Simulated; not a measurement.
# Cooling Bi7.4O65.4Te27.2 (162 atoms) from the melt by DFT dynamics, part 7 of 7

What local order forms when Bi7.4O65.4Te27.2 (162 atoms) is quenched by DFT dynamics?

Kohn-Sham DFT, PBE+D3(BJ), PAW (set soft_2, large core), plane waves.

The cell: 12 Bi, 106 O and 44 Te. Sampling is at Γ alone, for a cell whose shortest periodic width is 14 Å. The levels lack spin–orbit coupling.

So far, density (g/cm³): step 5 (local order late in the run) 6.03; step 8 (distances and neighbours late in the run) 6.03; step 10 (local order after relaxation) 5.95.

### 12. Functional HSE06+D3(BJ) (small core) (continued)

Level of this step: Kohn-Sham DFT, HSE06+D3(BJ), PAW (set soft_2), plane waves.

Löwdin charges by element and coordination (they lack the spilled electrons, 0.070 e an atom on average):

```
element  coordination  atoms  mean charge (e)  spread   least    most
     Bi           all     12             1.56  0.0586    1.39    1.62
     Bi             4      4             1.52  0.0833    1.39    1.60
     Bi             5      4             1.56  0.0248    1.54    1.60
     Bi             6      3             1.59  0.0245    1.56    1.62
     Bi             7      1             1.60       0    1.60    1.60
      O           all    106           -0.878   0.059  -0.937  -0.481
      O             1     15           -0.905  0.0139  -0.929  -0.885
      O             2     83           -0.874  0.0651  -0.937  -0.481
      O             3      8           -0.875   0.015  -0.896  -0.841
     Te           all     44             1.95   0.116    1.21    2.03
     Te             3     34             1.95   0.131    1.21    2.03
     Te             4     10             1.96  0.0308    1.90    2.01
```

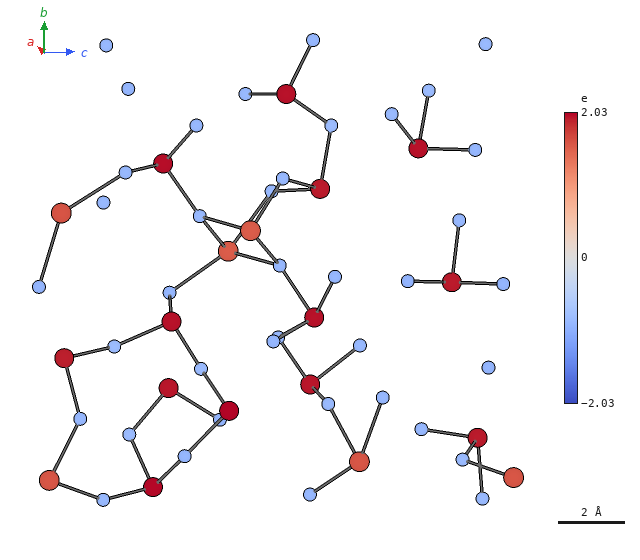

Atoms coloured by Löwdin charge. Drawn is a slice 4 Å thick, seen along the normal of the bc plane. Bonds to atoms that aren't drawn are left out.

States in the cell by windows of 1 eV, zero at the Fermi level; some projections on atomic orbitals stand beside the total:

```
from (eV)  to (eV)  total    O p  Te p  Bi p
      -10       -9   15.2    9.6   4.6   0.2
       -9       -8   71.9   45.7  19.8   2.1
       -8       -7   78.6   52.6  17.5   2.9
       -7       -6   80.1   58.3  13.1   3.0
       -6       -5  103.5   87.8   7.3   2.9
       -5       -4  157.6  144.9   4.8   1.5
       -4       -3   98.4   79.2   7.1   1.1
       -3       -2   28.5   20.2   3.0   0.4
       -2       -1    2.0    0.5   1.1   0.2
       -1        1    0.0    0.0   0.0   0.0
        1        2   37.7    6.7  19.8   4.8
        2        3   67.2   13.7  32.5  10.2
        3        4   69.0   15.9  32.0  11.1
```

Between -26 and -10 eV lie 355 more states.

The stored curve holds about 991 of the 1520 electrons; the rest, give or take the few that broadening carries across the Fermi level, lie in deeper levels below its range.

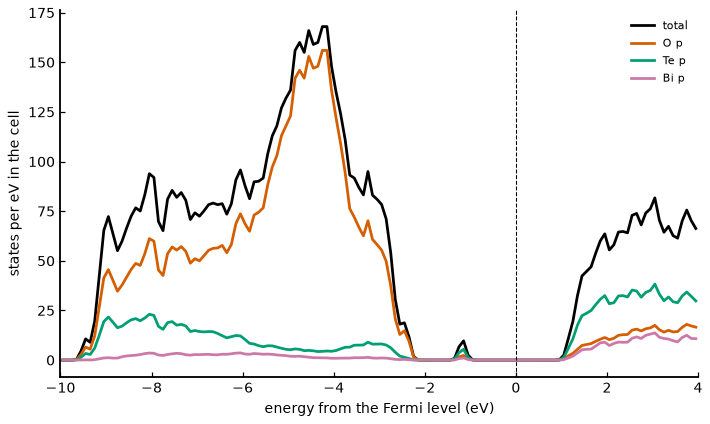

Total and projected density of states, with the broadening of the input.

Not all projections were asked for or kept, so they needn't add up to the total.

The levels nearest the highest filled one (over half full), pooled over k-points and spins:

```
level less the highest filled one (eV)  occupation
                                 -1.56           2
                                 -1.50           2
                                 -1.44           2
                                 -1.30           2
                                 -1.21           2
                                     0           2
                                  2.36           0
                                  2.51           0
                                  2.51           0
                                  2.60           0
                                  2.65           0
                                  2.68           0
```

### 13. What came out

```yaml
mean_temperature_second_half_liquid_at_1350_k: 1393 K
temperature_swing_second_half_liquid_at_1350_k: 90.98 K
mean_pressure_second_half_liquid_at_1350_k: 2.786 GPa
slope_of_the_conserved_energy_against_time_by_least_squares_liquid_at_1350_k: -0.8385 meV/atom/ps
mean_temperature_second_half_held_at_300_k: 290.5 K
temperature_swing_second_half_held_at_300_k: 19.55 K
slope_of_the_conserved_energy_against_time_by_least_squares_held_at_300_k: -0.0333 meV/atom/ps
energy_change_in_the_relaxation_cell_and_atoms_relaxed: -38.61 meV/atom
r_m_s_displacement_cell_and_atoms_relaxed: 0.216 Å
largest_displacement_cell_and_atoms_relaxed: 0.419 Å
free_energy_per_atom: -2632.1843 eV/atom
density: 5.955 g/cm³
pressure: -0.01732 GPa
r_m_s_force_component: 0.00788 eV/Å
spacing_of_highest_filled_and_lowest_empty_level: 1.557 eV
wall_time_of_the_8_dft_runs: 27 min
```

Melting at 1800 K: by the end of the lags followed (0.30 ps), the least mobile element has a mean square displacement of 0.62 Å², too little over such short lags to show that the memory of the start is lost. Liquid at 1350 K: by the end of the lags followed (0.26 ps), the least mobile element has a mean square displacement of 0.39 Å², too little over such short lags to show that the memory of the start is lost. Liquid at 1350 K: the potential energy still drifts by -17 meV/atom between the last two quarters, so the cell isn't at equilibrium and its averages are those of a relaxing fluid. Quench from 1350 to 300 K: the potential energy falls by 155 meV/atom from the first block (1369 K) to the last (393 K); harmonic vibrations alone would give 126 meV/atom, and the rest comes from structural change and anharmonicity. Cell and atoms relaxed: the relaxation changed the energy by -38.6 meV/atom, and atoms moved by 0.22 Å r.m.s., 0.42 Å at most. The highest filled and lowest empty levels differ by 1.56 eV (at Γ alone); a semilocal functional narrows such gaps, while the missing spin–orbit coupling widens them for these heavy elements, so the errors pull opposite ways. In a disordered cell it changes from sample to sample, and tail or defect levels can set it.

HSE06 at the same geometry puts the gap at 2.36 eV, a change of +0.80 eV.

**Limits.** The cell was cooled in DFT dynamics at 640 K/ps, far faster than any laboratory quench, so it likely holds more defects and strain than a real glass. At the set density the liquid holds a mean pressure of 2.8 GPa, so this isn't the functional's own density for the liquid at that temperature.

Calculation beside experiment:

```
          quantity    measured   this cell  difference        method of the measurement
    density, glass  6.03 g/cm³  5.95 g/cm³      -1.3 %            measured bulk density
optical gap, glass      2.7 eV     1.56 eV    -1.14 eV  UV-Vis absorption, indirect gap
```

The cell differs from the measured density by up to 1.3 %. The structures come from short DFT dynamics in a small cell, at a density set beforehand until any relaxation of the cell. An optical gap and a spacing of Kohn–Sham levels are different quantities.

Wall times of the underlying runs (SCF and DOS, Bi6Te22O53, 162 atoms, k-mesh 1×1×1, cutoff 420 eV), all on 1 × NVIDIA GB200 (shared by up to 2 runs) with 32 threads of Arm Neoverse V2, shared host:

| level | wall time |
| --- | --- |
| PBE+D3(BJ) | 2.8 s |
| HSE06+D3(BJ) | 57 s |

[Logs are printed without paths, hosts, clocks, repeated set-up lines and the standing remarks that a program may print on its own settings, such as how far it seeks lower states.]

[Hosts, paths, dates, database ids (printed as entryN), source tags and the programs' standing remarks are cut or masked in the printed files.]
